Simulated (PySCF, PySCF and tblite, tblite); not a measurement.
# C3H2Cl3F: telling isomers apart by computed NMR, part 2 of 4

PySCF and tblite. Atoms count from 0. Earlier steps stand in the parts before.

## (10) Single-point energy, isomer B, conformer 2: B3LYP/def2-SVP in chloroform

The job: settings as JSON, then the geometry in Å.

```
{"job": {"xc": "B3LYP", "basis": "def2-SVP", "solvent": "chloroform", "kind": "sp"}, "charge": 0, "multiplicity": 1}
C     -1.300942    -0.508131    -0.406781
C     -0.368751     0.390420    -0.141409
Cl    -0.579869     2.069644    -0.473465
C      0.995485     0.100986     0.418194
F      1.323946     0.971182     1.393988
Cl     2.212215     0.276304    -0.887611
Cl     1.122090    -1.528616     1.105155
H     -1.149154    -1.551391    -0.197198
H     -2.241458    -0.214406    -0.836052
```

The program printed:

```text
coarse grid: 10456 points
cycle   1  E = -1595.0569232854  dE =  9.795e-01  |g| = 7.861e-01  |ddm| = 3.467e+00
cycle   2  E = -1594.7179400697  dE =  3.390e-01  |g| = 1.512e+00  |ddm| = 2.006e+00
cycle   3  E = -1595.1911869972  dE = -4.732e-01  |g| = 8.150e-02  |ddm| = 1.372e+00
cycle   4  E = -1595.1920082884  dE = -8.213e-04  |g| = 5.818e-02  |ddm| = 1.366e-01
cycle   5  E = -1595.1927949779  dE = -7.867e-04  |g| = 1.472e-02  |ddm| = 6.305e-02
cycle   6  E = -1595.1928423297  dE = -4.735e-05  |g| = 2.668e-03  |ddm| = 1.551e-02
cycle   7  E = -1595.1928441988  dE = -1.869e-06  |g| = 5.832e-04  |ddm| = 3.694e-03
final grid: 91216 points
cycle   8  E = -1595.3645658712  dE = -1.698e-05  |g| = 5.197e-03  |ddm| = 2.072e-02
cycle   9  E = -1595.3645590301  dE =  6.841e-06  |g| = 7.519e-03  |ddm| = 1.261e-02
cycle  10  E = -1595.3645720374  dE = -1.301e-05  |g| = 7.906e-04  |ddm| = 7.934e-03
cycle  11  E = -1595.3645721651  dE = -1.277e-07  |g| = 2.312e-04  |ddm| = 9.350e-04
cycle  12  E = -1595.3645721788  dE = -1.372e-08  |g| = 6.348e-05  |ddm| = 2.809e-04
cycle  13  E = -1595.3645721796  dE = -8.176e-10  |g| = 2.331e-05  |ddm| = 7.015e-05
converged SCF energy = -1595.3645721796
```

Run time: 4.1 s. Hardware: 1 thread of Arm Neoverse V2, shared host.

This run: HOMO -7.60 eV, LUMO -1.17 eV; dipole 2.39 D.

## (11) Averages, isomer B: properties at KT3/pcSseg-1 in chloroform

The job: settings as JSON, then the geometry in Å.

```
{"job": {"study": "conf", "smiles": "C=C(Cl)C(F)(Cl)Cl", "search": {"seed": 8120, "n_embed": 60, "ff_keep": 14, "window": 2.5, "nmax": 4, "temps": [250, 298.15, 350], "t_ref": 298.15, "order": 0.002}, "level": {"nmr": {"xc": "KT3", "basis": "pcSseg-1", "solvent": "chloroform"}, "sp": {"xc": "B3LYP", "basis": "def2-SVP", "solvent": "chloroform"}}, "kind": "conf"}, "charge": 0, "multiplicity": 1}
C      1.448981    -0.095258    -0.280412
C      0.297932     0.433453     0.099937
Cl     0.150855     2.038741     0.692931
C     -1.011663    -0.297565     0.062123
F     -0.855974    -1.553335    -0.406797
Cl    -2.167068     0.536100    -1.012908
Cl    -1.710266    -0.419942     1.699986
H      1.498401    -1.105259    -0.646606
H      2.362365     0.469059    -0.233433
```

The program printed:

```text
conformer  sym    E(xTB)   E(DFT)   G(298.15 K)  weight  dipole/D
    1     Cs      0.000    0.000    0.000   0.8158    2.074
    2     C1      1.360    1.345    0.882   0.1842    2.388

mean shielding (ppm) by class
class atoms           250 K   298.15 K      350 K
  0 C  0             72.568     72.309     72.053
  1 C  1             44.386      44.41     44.434
  2 Cl 2            698.457    699.008     699.55
  3 C  3             51.304     51.405     51.506
  4 F  4            220.596    220.108    219.629
  5 Cl 5,6          499.017    499.678    500.328
  6 H  7             25.596     25.567     25.539
  7 H  8             25.955     25.951     25.946
```

The search (ETKDG and KDG, MMFF94s, GFN2-xTB) embedded 60 structures, kept 2 distinct ones after the force field and 2 after xTB; 2 were carried on (window 2.5 kcal/mol at the search's own energies). Energies: B3LYP/def2-SVP in chloroform with D3(BJ).

Conformer by conformer (298 K):

```csv
no.,group,mirror pair,ΔE xTB,ΔE DFT,ΔG,weight (%),μ (D),Cl2–C1–C3–Cl5 (°),"A, B, C (GHz)"
1,Cs,no,0.00,0.00,0.00,81.6,2.07,61,"1.72, 1.21, 1.20"
2,C1,yes,1.36,1.34,0.88,18.4,2.39,-72,"2.01, 1.20, 0.99"
```

Energies in kcal/mol. ΔG holds xTB vibrations and rotation, symmetry numbers and mirror pairs.

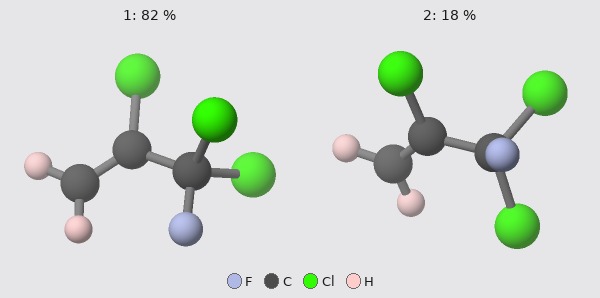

Conformers, most populated first.

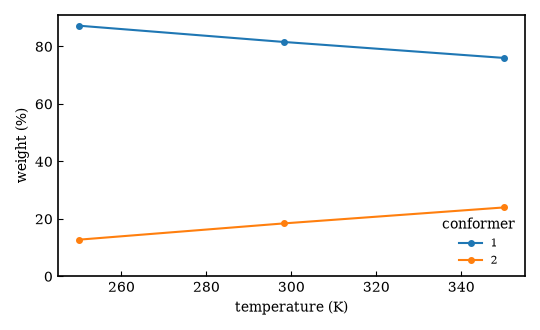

Weights against temperature.

How the weights hang on the way they are made:

```csv
scheme,1,2,mean μ (D)
DFT free energy,82,18,2.13
"DFT energy, symmetry counted",83,17,2.13
DFT energy alone,91,9,2.10
"xTB energy, symmetry counted",83,17,2.13
xTB free energy,82,18,2.13
lowest conformer only,100,0,2.07
equal weights,50,50,2.23
conformers found from three starts alone,0,100,2.39
```

Shifts against references run at the same level (1H TMS 31.75, 13C TMS 185.3 ppm of shielding), by class of atoms, at 298 K:

```csv
atoms,environment,no. 1,no. 2,average
C1,fully substituted alkene carbon,141.0,140.5,140.9
C3,allylic fully substituted sp3 carbon bonded to 2 Cl and F,134.2,132.4,133.9
C0,terminal =CH2 carbon,112.1,116.7,113.0
H7,hydrogen on a terminal =CH2 carbon,6.09,6.59,6.18
H8,hydrogen on a terminal =CH2 carbon,5.78,5.86,5.79
"Cl5, Cl6",chlorine bonded to C,498 (σ),509 (σ),500 (σ)
Cl2,chlorine bonded to C,697 (σ),707 (σ),699 (σ)
F4,fluorine on an sp3 carbon,221.7 (σ),213.1 (σ),220.1 (σ)
```

Effective distances for nuclear Overhauser effects, ⟨r⁻⁶⟩^(−1/6) over all pairs of two classes (Å): H7···H8 1.84.

## (12) GFN2-xTB relaxation, isomer C, conformer 1

The job: settings as JSON, then the geometry in Å.

```
{"job": {"xc": "GFN2-xTB", "basis": "xTB", "kind": "relax"}, "charge": 0, "multiplicity": 1}
F      0.688500     1.762100    -0.057500
C      0.293600     0.468500    -0.031000
C      1.260600    -0.479700    -0.044600
Cl     2.925200    -0.115100    -0.132900
C     -1.174000     0.185300     0.052700
Cl    -1.605100    -0.683500     1.534900
Cl    -1.723300    -0.722600    -1.382900
H      1.067100    -1.537100    -0.019900
H     -1.719200     1.128200     0.056000
```

The program printed:

```text
step      E/eV     max force
  0    -701.68273    1.674
  1    -701.70756    1.156
  2    -701.72385    0.376
  3    -701.73464    0.240
  4    -701.73852    0.171
  5    -701.74162    0.145
  6    -701.74277    0.113
  7    -701.74357    0.083
  8    -701.74431    0.095
  9    -701.74489    0.067
 10    -701.74513    0.031
 11    -701.74513    0.031
 12    -701.74519    0.027
 13    -701.74538    0.036
 14    -701.74546    0.037
 15    -701.74568    0.051
 16    -701.74583    0.039
 17    -701.74594    0.029
 18    -701.74602    0.031
 19    -701.74610    0.031
 20    -701.74618    0.031
 21    -701.74624    0.017
 22    -701.74628    0.019
 23    -701.74631    0.016
 24    -701.74632    0.012
 25    -701.74633    0.005
 26    -701.74633    0.004
```

The energy fell by 0.064 eV, and the atoms moved 0.04 Å (root mean square).

## (13) Shieldings, isomer C, conformer 1: KT3/pcSseg-1 in chloroform

The job: settings as JSON, then the geometry in Å.

```
{"job": {"xc": "KT3", "basis": "pcSseg-1", "solvent": "chloroform", "kind": "nmr", "pop": false}, "charge": 0, "multiplicity": 1}
F      0.619724     1.769698    -0.058540
C      0.317866     0.459059    -0.023435
C      1.263332    -0.476152    -0.048955
Cl     2.930508    -0.135071    -0.126799
C     -1.151210     0.200672     0.043915
Cl    -1.566182    -0.697727     1.527422
Cl    -1.692334    -0.735665    -1.374327
H      0.997197    -1.520873    -0.019934
H     -1.705339     1.142053     0.055475
```

The program printed:

```text
coarse grid: 10456 points
cycle   1  E = -1608.0016693107  dE =  8.935e-01  |g| = 6.845e-01  |ddm| = 2.997e+00
cycle   2  E = -1607.7845103672  dE =  2.172e-01  |g| = 1.274e+00  |ddm| = 1.715e+00
cycle   3  E = -1608.0756559942  dE = -2.911e-01  |g| = 1.637e-01  |ddm| = 1.235e+00
cycle   4  E = -1608.0815959177  dE = -5.940e-03  |g| = 3.809e-02  |ddm| = 1.877e-01
cycle   5  E = -1608.0817818075  dE = -1.859e-04  |g| = 2.999e-02  |ddm| = 7.084e-02
cycle   6  E = -1608.0819867714  dE = -2.050e-04  |g| = 6.002e-03  |ddm| = 3.151e-02
cycle   7  E = -1608.0819947809  dE = -8.010e-06  |g| = 2.008e-03  |ddm| = 7.023e-03
final grid: 91216 points
cycle   8  E = -1608.1428127494  dE = -2.015e-04  |g| = 3.696e-02  |ddm| = 7.024e-02
cycle   9  E = -1608.1424375952  dE =  3.752e-04  |g| = 5.622e-02  |ddm| = 7.050e-02
cycle  10  E = -1608.1429578457  dE = -5.203e-04  |g| = 1.102e-02  |ddm| = 5.333e-02
cycle  11  E = -1608.1429814691  dE = -2.362e-05  |g| = 1.361e-03  |ddm| = 1.075e-02
cycle  12  E = -1608.1429819025  dE = -4.335e-07  |g| = 4.158e-04  |ddm| = 1.722e-03
cycle  13  E = -1608.1429819428  dE = -4.023e-08  |g| = 6.148e-05  |ddm| = 4.405e-04
cycle  14  E = -1608.1429819433  dE = -4.752e-10  |g| = 3.832e-05  |ddm| = 8.385e-05
cycle  15  E = -1608.1429819436  dE = -3.320e-10  |g| = 1.409e-05  |ddm| = 4.357e-05
converged SCF energy = -1608.1429819436

GIAO shielding tensors (ppm)
atom      isotropic    diamagn.    paramagn.     s11        s22        s33       span
  0 F      253.325     472.504    -219.179    190.397    240.288    329.291    138.894
  1 C       20.043     248.215    -228.172    -69.271     55.435     73.964    143.235
  2 C       72.655     252.887    -180.232      2.758     82.571    132.637    129.878
  3 Cl     775.517    1146.807    -371.290    572.748    869.849    883.953    311.205
  4 C      103.598     246.460    -142.862     70.313    119.859    120.622     50.309
  5 Cl     585.282    1147.623    -562.341    278.285    495.178    982.383    704.098
  6 Cl     584.696    1147.612    -562.916    278.044    493.782    982.262    704.218
  7 H       25.215      29.184      -3.969     20.532     23.622     31.490     10.959
  8 H       25.041      27.321      -2.280     21.265     24.192     29.665      8.400
```

It took 8.7 s on 1 thread of Arm Neoverse V2, shared host.

In short: HOMO -6.37 eV, LUMO -2.12 eV; dipole 0.51 D.

## (14) Single-point energy, isomer C, conformer 1: B3LYP/def2-SVP in chloroform

Changed since step 13:

```diff
@@ -1,2 +1,2 @@
-{"job": {"xc": "KT3", "basis": "pcSseg-1", "solvent": "chloroform", "kind": "nmr", "pop": false}, "charge": 0, "multiplicity": 1}
+{"job": {"xc": "B3LYP", "basis": "def2-SVP", "solvent": "chloroform", "kind": "sp"}, "charge": 0, "multiplicity": 1}
 F      0.619724     1.769698    -0.058540
```

The program printed:

```text
coarse grid: 10456 points
cycle   1  E = -1595.1168403081  dE =  9.048e-01  |g| = 5.878e-01  |ddm| = 3.468e+00
cycle   2  E = -1594.9864910737  dE =  1.303e-01  |g| = 9.920e-01  |ddm| = 1.684e+00
cycle   3  E = -1595.1891594877  dE = -2.027e-01  |g| = 6.308e-02  |ddm| = 1.064e+00
cycle   4  E = -1595.1898954807  dE = -7.360e-04  |g| = 3.247e-02  |ddm| = 9.894e-02
cycle   5  E = -1595.1901092835  dE = -2.138e-04  |g| = 1.433e-02  |ddm| = 4.595e-02
cycle   6  E = -1595.1901568860  dE = -4.760e-05  |g| = 1.469e-03  |ddm| = 1.542e-02
cycle   7  E = -1595.1901573653  dE = -4.793e-07  |g| = 3.961e-04  |ddm| = 2.008e-03
final grid: 91216 points
cycle   8  E = -1595.3623555071  dE = -1.748e-05  |g| = 5.368e-03  |ddm| = 2.332e-02
cycle   9  E = -1595.3623460743  dE =  9.433e-06  |g| = 8.364e-03  |ddm| = 1.435e-02
cycle  10  E = -1595.3623622277  dE = -1.615e-05  |g| = 6.569e-04  |ddm| = 9.325e-03
cycle  11  E = -1595.3623623124  dE = -8.470e-08  |g| = 1.469e-04  |ddm| = 8.046e-04
cycle  12  E = -1595.3623623169  dE = -4.444e-09  |g| = 5.604e-05  |ddm| = 2.076e-04
cycle  13  E = -1595.3623623175  dE = -6.085e-10  |g| = 2.668e-05  |ddm| = 7.440e-05
converged SCF energy = -1595.3623623175
```

It took 4 s on 1 thread of Arm Neoverse V2, shared host.

This run: HOMO -7.02 eV, LUMO -1.11 eV; dipole 0.66 D.

## (15) Averages, isomer C: properties at KT3/pcSseg-1 in chloroform

The job: settings as JSON, then the geometry in Å.

```
{"job": {"study": "conf", "smiles": "F/C(=C\\Cl)C(Cl)Cl", "search": {"seed": 8120, "n_embed": 60, "ff_keep": 14, "window": 2.5, "nmax": 4, "temps": [250, 298.15, 350], "t_ref": 298.15, "order": 0.002}, "level": {"nmr": {"xc": "KT3", "basis": "pcSseg-1", "solvent": "chloroform"}, "sp": {"xc": "B3LYP", "basis": "def2-SVP", "solvent": "chloroform"}}, "kind": "conf"}, "charge": 0, "multiplicity": 1}
F      0.619724     1.769698    -0.058540
C      0.317866     0.459059    -0.023435
C      1.263332    -0.476152    -0.048955
Cl     2.930508    -0.135071    -0.126799
C     -1.151210     0.200672     0.043915
Cl    -1.566182    -0.697727     1.527422
Cl    -1.692334    -0.735665    -1.374327
H      0.997197    -1.520873    -0.019934
H     -1.705339     1.142053     0.055475
```

The program printed:

```text
conformer  sym    E(xTB)   E(DFT)   G(298.15 K)  weight  dipole/D
    1     Cs      0.000    0.000    0.000   1.0000    0.665

mean shielding (ppm) by class
class atoms           250 K   298.15 K      350 K
  0 F  0            253.325    253.325    253.325
  1 C  1             20.043     20.043     20.043
  2 C  2             72.655     72.655     72.655
  3 Cl 3            775.517    775.517    775.517
  4 C  4            103.598    103.598    103.598
  5 Cl 5,6          584.989    584.989    584.989
  6 H  7             25.215     25.215     25.215
  7 H  8             25.041     25.041     25.041
```

The search (ETKDG and KDG, MMFF94s, GFN2-xTB) embedded 60 structures, kept 2 distinct ones after the force field and 2 after xTB; 1 was carried on (window 2.5 kcal/mol at the search's own energies). Energies: B3LYP/def2-SVP in chloroform with D3(BJ).

The conformers at 298 K:

```csv
no.,group,mirror pair,ΔE xTB,ΔE DFT,ΔG,weight (%),μ (D),F0–C1–C4–Cl5 (°),"A, B, C (GHz)"
1,Cs,no,0.00,0.00,0.00,100.0,0.67,-120,"2.13, 0.79, 0.73"
```

Energies in kcal/mol. ΔG holds xTB vibrations and rotation, symmetry numbers and mirror pairs.

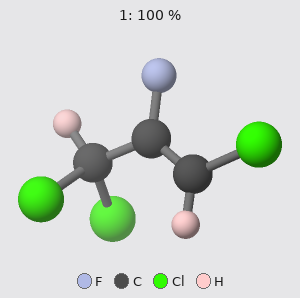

The one conformer.

Shifts against references run at the same level (1H TMS 31.75, 13C TMS 185.3 ppm of shielding), by class of atoms, at 298 K:

```csv
atoms,environment,average
C1,fully substituted alkene carbon,165.3
C2,alkene CH,112.6
C4,allylic sp3 CH bonded to 2 Cl,81.7
H8,hydrogen on an allylic sp3 CH bonded to 2 Cl,6.70
H7,hydrogen on an alkene CH,6.53
F0,vinylic fluorine,253.3 (σ)
"Cl5, Cl6",chlorine bonded to C,585 (σ)
Cl3,chlorine bonded to C,776 (σ)
```

Effective distances for nuclear Overhauser effects, ⟨r⁻⁶⟩^(−1/6) over all pairs of two classes (Å): H7···H8 3.79.

## (16) GFN2-xTB relaxation, isomer D, conformer 1

The job: settings as JSON, then the geometry in Å.

```
{"job": {"xc": "GFN2-xTB", "basis": "xTB", "kind": "relax"}, "charge": 0, "multiplicity": 1}
F      2.647500     0.009800    -0.133800
C      1.360500     0.450300    -0.181600
C      0.362600    -0.394100     0.075200
C     -1.119300    -0.091700     0.067000
Cl    -1.517200     1.596200    -0.292600
Cl    -1.773800    -0.494200     1.691800
Cl    -1.905500    -1.149200    -1.140500
H      1.332500     1.503100    -0.410600
H      0.626400    -1.424100     0.299700
```

The program printed:

```text
step      E/eV     max force
  0    -701.71208    1.018
  1    -701.73649    0.487
  2    -701.74667    0.406
  3    -701.75084    0.236
  4    -701.75328    0.199
  5    -701.75588    0.152
  6    -701.75781    0.162
  7    -701.75945    0.139
  8    -701.76138    0.159
  9    -701.76289    0.140
 10    -701.76404    0.091
 11    -701.76492    0.096
 12    -701.76580    0.083
 13    -701.76662    0.099
 14    -701.76727    0.070
 15    -701.76775    0.061
 16    -701.76803    0.035
 17    -701.76803    0.035
 18    -701.76810    0.022
 19    -701.76814    0.022
 20    -701.76815    0.013
 21    -701.76816    0.011
 22    -701.76818    0.007
 23    -701.76818    0.007
 24    -701.76819    0.006
 25    -701.76819    0.004
```

The energy fell by 0.056 eV, and the atoms moved 0.06 Å (root mean square).

## (17) Shieldings, isomer D, conformer 1: KT3/pcSseg-1 in chloroform

The job: settings as JSON, then the geometry in Å.

```
{"job": {"xc": "KT3", "basis": "pcSseg-1", "solvent": "chloroform", "kind": "nmr", "pop": false}, "charge": 0, "multiplicity": 1}
F      2.617113     0.058958    -0.143130
C      1.343909     0.440932    -0.169674
C      0.372327    -0.422381     0.077900
C     -1.073481    -0.101790     0.073149
Cl    -1.418214     1.592719    -0.300163
Cl    -1.766521    -0.475060     1.679812
Cl    -1.900984    -1.123534    -1.140594
H      1.230813     1.488461    -0.407741
H      0.608598    -1.452311     0.305261
```

The program printed:

```text
coarse grid: 10456 points
cycle   1  E = -1607.9702477017  dE =  9.249e-01  |g| = 7.686e-01  |ddm| = 3.043e+00
cycle   2  E = -1607.6500154599  dE =  3.202e-01  |g| = 1.491e+00  |ddm| = 1.839e+00
cycle   3  E = -1608.0648207505  dE = -4.148e-01  |g| = 2.391e-01  |ddm| = 1.426e+00
cycle   4  E = -1608.0764981515  dE = -1.168e-02  |g| = 1.090e-01  |ddm| = 3.227e-01
cycle   5  E = -1608.0794682412  dE = -2.970e-03  |g| = 2.905e-02  |ddm| = 1.059e-01
cycle   6  E = -1608.0796761728  dE = -2.079e-04  |g| = 5.725e-03  |ddm| = 3.013e-02
cycle   7  E = -1608.0796836441  dE = -7.471e-06  |g| = 1.383e-03  |ddm| = 7.522e-03
final grid: 91216 points
cycle   8  E = -1608.1390293216  dE = -1.838e-04  |g| = 3.814e-02  |ddm| = 6.940e-02
cycle   9  E = -1608.1385771014  dE =  4.522e-04  |g| = 6.013e-02  |ddm| = 7.103e-02
cycle  10  E = -1608.1391663258  dE = -5.892e-04  |g| = 1.413e-02  |ddm| = 5.687e-02
cycle  11  E = -1608.1392065128  dE = -4.019e-05  |g| = 4.964e-03  |ddm| = 1.710e-02
cycle  12  E = -1608.1392125924  dE = -6.080e-06  |g| = 6.598e-04  |ddm| = 4.228e-03
cycle  13  E = -1608.1392126977  dE = -1.053e-07  |g| = 9.090e-05  |ddm| = 7.786e-04
cycle  14  E = -1608.1392126993  dE = -1.646e-09  |g| = 4.383e-05  |ddm| = 1.285e-04
cycle  15  E = -1608.1392126998  dE = -4.216e-10  |g| = 1.237e-05  |ddm| = 4.095e-05
converged SCF energy = -1608.1392126998

GIAO shielding tensors (ppm)
atom      isotropic    diamagn.    paramagn.     s11        s22        s33       span
  0 F      284.050     470.039    -185.989    182.912    257.043    412.194    229.282
  1 C       30.710     247.939    -217.229    -35.140     48.703     78.568    113.708
  2 C       65.264     253.582    -188.318    -13.017     82.140    126.669    139.686
  3 C       67.041     241.274    -174.233     49.509     74.255     77.359     27.851
  4 Cl     508.558    1147.261    -638.702    149.727    430.358    945.591    795.863
  5 Cl     401.445    1146.696    -745.251     65.329    212.164    926.841    861.513
  6 Cl     400.956    1146.693    -745.737     64.492    211.490    926.886    862.394
  7 H       24.070      28.467      -4.397     20.678     22.039     29.493      8.815
  8 H       25.389      29.106      -3.717     23.180     23.840     29.147      5.967
```

Wall time 8.7 s (1 thread of Arm Neoverse V2, shared host).

Key values: HOMO -6.85 eV, LUMO -2.08 eV; dipole 1.26 D.

## (18) Single-point energy, isomer D, conformer 1: B3LYP/def2-SVP in chloroform

Changed since step 17:

```diff
@@ -1,2 +1,2 @@
-{"job": {"xc": "KT3", "basis": "pcSseg-1", "solvent": "chloroform", "kind": "nmr", "pop": false}, "charge": 0, "multiplicity": 1}
+{"job": {"xc": "B3LYP", "basis": "def2-SVP", "solvent": "chloroform", "kind": "sp"}, "charge": 0, "multiplicity": 1}
 F      2.617113     0.058958    -0.143130
```

The program printed:

```text
coarse grid: 10456 points
cycle   1  E = -1595.0774451319  dE =  9.457e-01  |g| = 6.990e-01  |ddm| = 3.422e+00
cycle   2  E = -1594.8498208929  dE =  2.276e-01  |g| = 1.259e+00  |ddm| = 1.859e+00
cycle   3  E = -1595.1829006098  dE = -3.331e-01  |g| = 1.234e-01  |ddm| = 1.258e+00
cycle   4  E = -1595.1855030407  dE = -2.602e-03  |g| = 6.877e-02  |ddm| = 1.732e-01
cycle   5  E = -1595.1866828494  dE = -1.180e-03  |g| = 1.251e-02  |ddm| = 6.903e-02
cycle   6  E = -1595.1867220929  dE = -3.924e-05  |g| = 2.351e-03  |ddm| = 1.496e-02
cycle   7  E = -1595.1867232485  dE = -1.156e-06  |g| = 5.861e-04  |ddm| = 3.206e-03
final grid: 91216 points
cycle   8  E = -1595.3579571666  dE = -1.800e-05  |g| = 4.415e-03  |ddm| = 2.183e-02
cycle   9  E = -1595.3579513106  dE =  5.856e-06  |g| = 6.702e-03  |ddm| = 1.085e-02
cycle  10  E = -1595.3579614894  dE = -1.018e-05  |g| = 1.093e-03  |ddm| = 7.095e-03
cycle  11  E = -1595.3579617710  dE = -2.816e-07  |g| = 2.019e-04  |ddm| = 1.289e-03
cycle  12  E = -1595.3579617798  dE = -8.751e-09  |g| = 7.187e-05  |ddm| = 2.229e-04
cycle  13  E = -1595.3579617808  dE = -1.068e-09  |g| = 1.466e-05  |ddm| = 7.548e-05
cycle  14  E = -1595.3579617809  dE = -5.821e-11  |g| = 2.214e-06  |ddm| = 1.730e-05
converged SCF energy = -1595.3579617809
```

Wall time 4.3 s (1 thread of Arm Neoverse V2, shared host).

Key values: HOMO -7.59 eV, LUMO -0.79 eV; dipole 0.91 D.

[end of part 2 of 4]
